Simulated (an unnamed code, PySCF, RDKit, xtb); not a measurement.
# LiNO2: from the formula to a structure, part 2 of 2

Only the formula LiNO2 is given. Aim: find the structure of lowest free energy at 298.15 K, then its properties.

xtb, the unnamed code and PySCF; isolated molecules. Earlier steps stand in the parts before.

## 13. Frequencies after a tight-binding relaxation (GFN2-xTB)

Input file start.xyz:

```xyz
4
c413
Li    -1.401345    -0.487390     0.739683
N      0.484258    -0.509671    -0.454220
O     -0.490870     0.225240    -0.729069
O      0.303378    -1.230950     0.552537
```

The run is started by

```console
$ xtb start.xyz --gfn 2 --ohess tight
```

The log of the run, cut to the lines that bear on the results:

```text
* xtb version 6.7.1
[...]
          :  # basis functions                  16          :
[...]
          :  # electrons                        18          :
[...]
          :  Hamiltonian                  GFN2-xTB          :
[...]
          :  net charge                          0          :
          :  unpaired electrons                  0          :
[...]
   *** convergence criteria satisfied after 9 iterations ***
[...]
   *** GEOMETRY OPTIMIZATION CONVERGED AFTER 6 ITERATIONS ***
[...]
   *** convergence criteria satisfied after 3 iterations ***
[...]
         ::                     SUMMARY                     ::
         :::::::::::::::::::::::::::::::::::::::::::::::::::::
         :: total energy             -11.285645409150 Eh    ::
         :: gradient norm              0.000287210444 Eh/a0 ::
         :: HOMO-LUMO gap              2.300654780280 eV    ::
         ::.................................................::
         :: SCC energy               -11.320961970323 Eh    ::
         :: -> isotropic ES            0.060840012168 Eh    ::
         :: -> anisotropic ES          0.001655562457 Eh    ::
         :: -> anisotropic XC          0.003498083915 Eh    ::
         :: -> dispersion             -0.001142279948 Eh    ::
         :: repulsion energy           0.035316561174 Eh    ::
         :: add. restraining           0.000000000000 Eh    ::
         :: total charge               0.000000000000 e     ::
         :::::::::::::::::::::::::::::::::::::::::::::::::::::
[...]
         9        2.0000           -0.3767446             -10.2517 (HOMO)
        10                         -0.2921971              -7.9511 (LUMO)
[...]
     #   Z          covCN         q      C6AA      α(0)
Molecule has the following symmetry elements: (C2) 2*(sigma)
It seems to be the C2v point group
     1   3 Li       2.004     0.585    32.561    17.258
     2   7 N        2.527     0.229    17.540     6.220
     3   8 O        1.587    -0.407    21.023     6.188
     4   8 O        1.587    -0.407    21.023     6.188
[...]
          | TOTAL ENERGY              -11.285645409150 Eh   |
          | TOTAL ENTHALPY            -11.270043544327 Eh   |
          | TOTAL FREE ENERGY         -11.300240699291 Eh   |
          | GRADIENT NORM               0.000287174735 Eh/α |
[...]
```

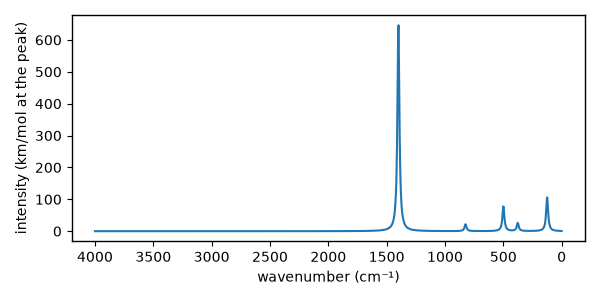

Harmonic infrared spectrum, unscaled, lines broadened by 10 cm⁻¹.

## 14. Electronic excitations (TD-PBE0/def2-SVPD)

An in-house driver calls PySCF's response routines at TD-PBE0/def2-SVPD; it has no typed input.

The log of the run:

```text
coarse grid: 4312 points
cycle   1  E = -212.1276245772  dE =  5.593e-01  |g| = 9.529e-01  |ddm| = 2.280e+00
cycle   2  E = -211.7504155642  dE =  3.772e-01  |g| = 1.740e+00  |ddm| = 1.694e+00
cycle   3  E = -212.2918106896  dE = -5.414e-01  |g| = 8.188e-02  |ddm| = 1.103e+00
cycle   4  E = -212.2930484295  dE = -1.238e-03  |g| = 3.742e-02  |ddm| = 1.158e-01
cycle   5  E = -212.2933614900  dE = -3.131e-04  |g| = 5.626e-03  |ddm| = 3.683e-02
cycle   6  E = -212.2933662632  dE = -4.773e-06  |g| = 2.153e-03  |ddm| = 4.465e-03
final grid: 44256 points
cycle   7  E = -212.3155086970  dE = -8.557e-05  |g| = 8.291e-03  |ddm| = 5.538e-02
cycle   8  E = -212.3154691312  dE =  3.957e-05  |g| = 1.668e-02  |ddm| = 1.656e-02
cycle   9  E = -212.3155213277  dE = -5.220e-05  |g| = 2.287e-03  |ddm| = 1.152e-02
cycle  10  E = -212.3155221626  dE = -8.349e-07  |g| = 1.025e-03  |ddm| = 2.189e-03
cycle  11  E = -212.3155223549  dE = -1.922e-07  |g| = 2.127e-04  |ddm| = 7.435e-04
cycle  12  E = -212.3155223634  dE = -8.554e-09  |g| = 3.927e-05  |ddm| = 1.819e-04
cycle  13  E = -212.3155223638  dE = -3.751e-10  |g| = 3.808e-06  |ddm| = 4.519e-05
converged SCF energy = -212.3155223638

Static polarisability (au): isotropic 23.771, principal 17.794 23.124 30.395

Singlet excitations
state   eV       nm        f      main configurations
  1   3.6276    341.8   0.00000   H->L+1 0.97
  2   4.7182    262.8   0.00000   H-1->L+1 0.97
  3   4.7885    258.9   0.04059   H->L 0.99
  4   5.8933    210.4   0.00575   H-1->L 0.92
  5   6.1678    201.0   0.04137   H->L+2 0.96
  6   6.2903    197.1   0.00000   H-2->L 0.99
  7   6.3637    194.8   0.00057   H->L+3 0.86, H-2->L+1 0.12
  8   6.5467    189.4   0.12875   H-2->L+1 0.77, H->L+3 0.10

Triplet excitations (Tamm-Dancoff, eV): 2.4393 4.1669 4.2624
```

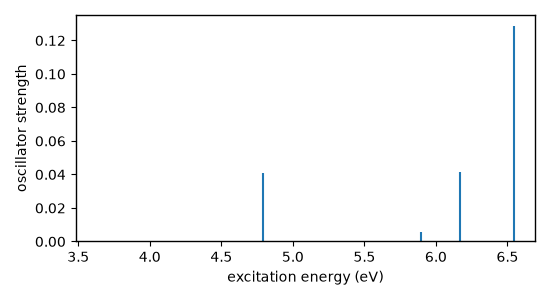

Vertical excitations as sticks.

The roots found:

| excited state | energy (eV) | strength |
| --- | --- | --- |
| 1 | 3.628 | 0.0000 |
| 2 | 4.718 | 0.0000 |
| 3 | 4.788 | 0.0406 |
| 4 | 5.893 | 0.0057 |
| 5 | 6.168 | 0.0414 |
| 6 | 6.290 | 0.0000 |
| 7 | 6.364 | 0.0006 |
| 8 | 6.547 | 0.1288 |

## 15. NMR shieldings (GIAO PBE0/pcSseg-1)

An in-house driver calls PySCF's response routines at GIAO PBE0/pcSseg-1; it has no typed input.

The log of the run:

```text
coarse grid: 4312 points
cycle   1  E = -212.2480736131  dE =  5.829e-01  |g| = 9.949e-01  |ddm| = 1.901e+00
cycle   2  E = -211.8826626348  dE =  3.654e-01  |g| = 1.782e+00  |ddm| = 1.209e+00
cycle   3  E = -212.4164043445  dE = -5.337e-01  |g| = 1.037e-01  |ddm| = 8.017e-01
cycle   4  E = -212.4182775130  dE = -1.873e-03  |g| = 4.176e-02  |ddm| = 1.002e-01
cycle   5  E = -212.4186310682  dE = -3.536e-04  |g| = 5.388e-03  |ddm| = 2.962e-02
cycle   6  E = -212.4186353324  dE = -4.264e-06  |g| = 1.177e-03  |ddm| = 2.773e-03
final grid: 44256 points
cycle   7  E = -212.4415242353  dE = -8.762e-05  |g| = 7.920e-03  |ddm| = 2.235e-02
cycle   8  E = -212.4415004167  dE =  2.382e-05  |g| = 1.404e-02  |ddm| = 1.074e-02
cycle   9  E = -212.4415352442  dE = -3.483e-05  |g| = 1.868e-03  |ddm| = 7.213e-03
cycle  10  E = -212.4415356232  dE = -3.790e-07  |g| = 1.177e-03  |ddm| = 1.595e-03
cycle  11  E = -212.4415358689  dE = -2.457e-07  |g| = 2.439e-04  |ddm| = 7.281e-04
cycle  12  E = -212.4415358793  dE = -1.040e-08  |g| = 4.179e-05  |ddm| = 1.594e-04
cycle  13  E = -212.4415358797  dE = -3.986e-10  |g| = 3.874e-06  |ddm| = 3.718e-05
converged SCF energy = -212.4415358797

GIAO shielding tensors (ppm)
atom      isotropic    diamagn.    paramagn.     s11        s22        s33       span
  0 Li      89.474      99.849     -10.375     81.831     93.223     93.369     11.538
  1 N     -462.582     304.390    -766.972  -1128.904   -309.193     50.351   1179.255
  2 O     -349.204     395.698    -744.902   -792.478   -424.813    169.679    962.158
  3 O     -349.184     397.494    -746.677   -792.444   -424.783    169.676    962.121
```

Isotropic shieldings (absolute, not shifts):

| atoms | shielding (ppm) |
| --- | --- |
| Li1 | 89.5 |
| N2 | -462.6 |
| O3 | -349.2 |
| O4 | -349.2 |

## 16. The cation at the same geometry (PBE0/def2-TZVPD)

Input file input.yaml:

```yaml
crystal:
  periodic: [false, false, false]
  atoms:
    - {symbol: Li, position_ang: [-1.401345, -0.487390, 0.739683]}
    - {symbol: N, position_ang: [0.484258, -0.509671, -0.454220]}
    - {symbol: O, position_ang: [-0.490870, 0.225240, -0.729069]}
    - {symbol: O, position_ang: [0.303378, -1.230950, 0.552537]}
basis:
  gaussian:
    orbitals: def2-TZVPD
total_charge: 1
magnetization:
  spin_polarized: true
  initial_magnetization: 1
hamiltonian:
  xc: {name: PBE0}
```

The run is started by

```console
$ dft run input.yaml --threads 1 --pin off --max-ram 2610MiB --events-out events.jsonl --progress --plain --runs-dir runs
```

The log of the run:

```text
Warning: RAYON_NUM_THREADS=1 ignored (pool sized by the plan → 1); use --threads N
[... 2 set-up lines as earlier in the session ...]
  parameter a = 0.25
  parameter kappa = 0.804
  parameter beta = 0.06672455060314922
  exchange = (1 - a)*pbe_x(kappa = kappa, mu = beta*pi^2/3) + a*exact_x
  correlation = pbe_c(beta = beta)
712 factors; their error is unknown
mean field evaluation 1: about -5766.0462 eV, gradient 5.2e1 eV
mean field evaluation 2: about -5752.3219 eV, gradient 8.2e1 eV
mean field evaluation 4: about -5774.0911 eV, gradient 2.4e0 eV
mean field evaluation 8: about -5774.1121 eV, gradient 1.5e-1 eV
mean field evaluation 16: about -5774.1361 eV, gradient 1.1e-4 eV
mean field evaluation 32: about -5773.0044 eV, gradient 9.2e0 eV
mean field -5774.13609183 eV, -212.1955875249 hartree, gradient 2.2e-5 eV, S^2 0.755978; 4 other end points of the search recorded, 0 dependent functions left out
reference -5774.13612534 eV, -212.1955887562 hartree; 13, 12 occupied and 121, 122 virtual orbitals, 712 factors
Total energy: -5774.13612534 eV, -212.1955887562 hartree
```

Run time: 22 s. Hardware: 1 thread of AMD EPYC (Zen 3), shared host.

Difference from the parent: 9.65 eV.

## 17. The anion at the same geometry (PBE0/def2-TZVPD)

Changes to input.yaml since step 16:

```diff
@@ -10,3 +10,3 @@
     orbitals: def2-TZVPD
-total_charge: 1
+total_charge: -1
 magnetization:
@@ -15,2 +15,4 @@
 hamiltonian:
-  xc: {name: PBE0}
+  xc: pbe0
+scf:
+  lower_state_search: off
```

The run is started by

```console
$ dft run input.yaml --threads 1 --pin off --max-ram 2610MiB --events-out events.jsonl --progress --plain --runs-dir runs
```

The log of the run, cut to the lines that bear on the results:

```text
Warning: RAYON_NUM_THREADS=1 ignored (pool sized by the plan → 1); use --threads N
[... 2 set-up lines as earlier in the session ...]
[...]
712 factors; their error is unknown
[...]
mean field -5784.12027650 eV, -212.5624995440 hartree, gradient 9.8e-6 eV, S^2 0.750027; 0 other end points of the search recorded, 0 dependent functions left out
reference -5784.12031748 eV, -212.5625010499 hartree; 14, 13 occupied and 120, 121 virtual orbitals, 712 factors
Total energy: -5784.12031748 eV, -212.5625010499 hartree
Checks for a lower state left out: stability, starts, cluster_reference, orbital_swaps, neighbouring_geometries, increment
```

It took 7.5 s on 1 thread of AMD EPYC (Zen 3), shared host.

Parent less the species with the added electron: 0.33 eV.

## 18. The triplet at the same geometry (PBE0/def2-TZVPD)

Input file input.yaml:

```yaml
crystal:
  periodic: [false, false, false]
  atoms:
    - symbol: Li
      position_ang: [-1.401345, -0.487390, 0.739683]
    - symbol: "N"
      position_ang: [0.484258, -0.509671, -0.454220]
    - symbol: O
      position_ang: [-0.490870, 0.225240, -0.729069]
    - symbol: O
      position_ang: [0.303378, -1.230950, 0.552537]
basis:
  gaussian:
    orbitals: def2-TZVPD
magnetization:
  spin_polarized: true
  initial_magnetization: 2
hamiltonian:
  xc: pbe0
```

The run is started by

```console
$ dft run input.yaml --threads 1 --pin off --max-ram 2610MiB --events-out events.jsonl --progress --plain --runs-dir runs
```

The log of the run, cut to the lines that bear on the results:

```text
Warning: RAYON_NUM_THREADS=1 ignored (pool sized by the plan → 1); use --threads N
[... 7 set-up lines as earlier in the session ...]
712 factors; their error is unknown
mean field evaluation 1: about -5777.2823 eV, gradient 3.5e1 eV
mean field evaluation 2: about -5772.3487 eV, gradient 5.2e1 eV
mean field evaluation 4: about -5781.2280 eV, gradient 2.3e0 eV
mean field evaluation 8: about -5781.2750 eV, gradient 8.0e-2 eV
mean field evaluation 16: about -5779.9857 eV, gradient 1.1e1 eV
mean field -5781.27506020 eV, -212.4579397733 hartree, gradient 8.9e-5 eV, S^2 2.008639; 2 other end points of the search recorded, 0 dependent functions left out
reference -5781.27509878 eV, -212.4579411911 hartree; 14, 12 occupied and 120, 122 virtual orbitals, 712 factors
Total energy: -5781.27509878 eV, -212.4579411911 hartree
```

Wall time 17 s (1 thread of AMD EPYC (Zen 3), shared host).

It lies 2.51 eV above the singlet.

## 19. Stability of the closed-shell solution (PBE0/def2-SVP)

Input file run.py:

```python
from pyscf import gto, dft

system = gto.M(
    atom=[
    ('Li', (-1.401345, -0.487390, 0.739683)),
    ('N', (0.484258, -0.509671, -0.454220)),
    ('O', (-0.490870, 0.225240, -0.729069)),
    ('O', (0.303378, -1.230950, 0.552537)),
],
    basis='def2-svp',
    charge=0,
    max_memory=1860,
    spin=0,
    verbose=3,
)

mf = dft.RKS(system)
mf.xc = 'pbe0'
mf = mf.density_fit(auxbasis='def2-universal-jkfit')
mf.max_cycle = 100
mf.grids.level = 3
mf.kernel()
if not mf.converged:
    mf = mf.newton().run(mf.mo_coeff, mf.mo_occ)

e_final = mf.e_tot
print(f'total energy: {e_final:.8f} hartree')
mo_i, mo_e, stable_i, stable_e = mf.stability(internal=True, external=True, return_status=True)
print('stable: internal', stable_i, 'external', stable_e)
```

The run is started by

```console
$ OMP_NUM_THREADS=1 python run.py
```

The log of the run:

```text
converged SCF energy = -212.296390422515
total energy: -212.29639042 hartree
<class 'pyscf.df.df_jk.DFRKS'> wavefunction is stable in the internal stability analysis
<class 'pyscf.df.df_jk.DFRKS'> wavefunction is stable in the real -> complex stability analysis
<class 'pyscf.df.df_jk.DFRKS'> wavefunction is stable in the RHF/RKS -> UHF/UKS stability analysis
stable: internal True external True
```

## 20. Outcome

This closing draws on all 2 parts.

```
                                                       quantity                                                                   value
                                         lowest structure found                                         [Li]1[O][N][O]1 ‡, singlet, C2v
                                                  next finalist                    [O][N]1[Li][O]1 ‡, singlet, 9.2 kcal/mol higher in G
                      share at equilibrium, among the finalists                                                                 100.0 %
                                                         funnel  20 starts, 4 minima at GFN2-xTB, 7 screening runs, 3 relaxed, 3 ranked
harmonic wavenumbers, lowest and highest (PBE0-D3(BJ)/def2-SVP)                                                       229 and 1431 cm⁻¹
                            rotational constants, same geometry                                              0.728, 0.4796, 0.2891 cm⁻¹
                                dipole moment (PBE0/def2-TZVPD)                                                                  5.92 D
                                  HOMO energy (PBE0/def2-TZVPD)                                                                -6.83 eV
                                  LUMO energy (PBE0/def2-TZVPD)                                                                -1.07 eV
                                HOMO–LUMO gap (PBE0/def2-TZVPD)                                                                 5.75 eV
                          lowest excitation (TD-PBE0/def2-SVPD)                                                     3.63 eV (f = 0.000)
                   strongest of the states computed, same level                                                     6.55 eV (f = 0.129)
            lowest triplet excitation, same level, Tamm-Dancoff                                                                 2.44 eV
                                     vertical ionisation energy                                                                 9.65 eV
                                     vertical electron affinity                                                                 0.33 eV
                                  vertical triplet less singlet                                                                +2.51 eV
```

What this shows: The search ends on `[Li]1[O][N][O]1` ‡. The next finalist is drawn with the same bonds, or is the same ion pair with the metal elsewhere. PBE0-D3(BJ)/def2-SVP, HF/def2-TZVPP and MP2/def2-TZVPP already put its bonding pattern lowest among the structures in one piece. A large T1 diagnostic among the finalists warns that one reference determinant may not suffice. It concerns: the winner; the finalist [O][N]1[Li][O]1 ‡ (singlet). Lowest found is not proven lowest: the search is finite, and each finalist counts with one conformer. Bonds to the alkali or alkaline-earth atom are largely ionic, and its place along soft bends is ill-defined. The lowest isomer need not be the one that is made and kept in a bottle, which depends on barriers.

‡ marks the bonded skeleton alone, with all bonds drawn single: no Lewis structure was assigned that passes a check against the bond lengths.
